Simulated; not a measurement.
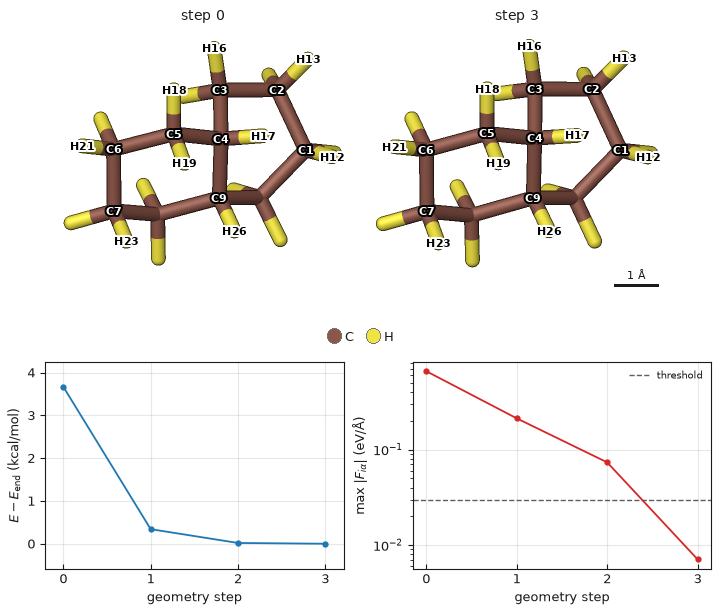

First and last geometry of a relaxation of C$_{10}$H$_{18}$ (coarse preliminary run), with the history of the run. The picture is a stick view, seen at a tilt.

The start comes from a force field.

Method: RKS PBE-D4/def2-SVP. Set-up: force threshold 0.03 eV/Å; at most 200 steps.

**What do the curves and the structures tell?**

It converged. An H atom moves most after the best rigid fit: 0.074 Å. By element the largest moves are H 0.074 Å, C 0.042 Å. Some distances before and after: C–H 1.092 → 1.111 Å, C–C 1.539 → 1.556 Å, C–C 1.528 → 1.538 Å. After 3 geometry steps the energy has fallen by 3.66 kcal/mol. The largest force component goes from 0.66 to 0.0071 eV/Å. The run took about 16 s of wall time on a shared GPU.

| step | E − E(0), kcal/mol | largest force component, eV/Å |
| --- | --- | --- |
| 0 | 0.00 | 0.6622 |
| 1 | -3.32 | 0.2123 |
| 2 | -3.65 | 0.0735 |
| 3 | -3.66 | 0.0071 |

Hardware used: one NVIDIA H100 GPU, with 4 threads of AMD EPYC 7R13. The host and GPU were shared, and the program was a development build.
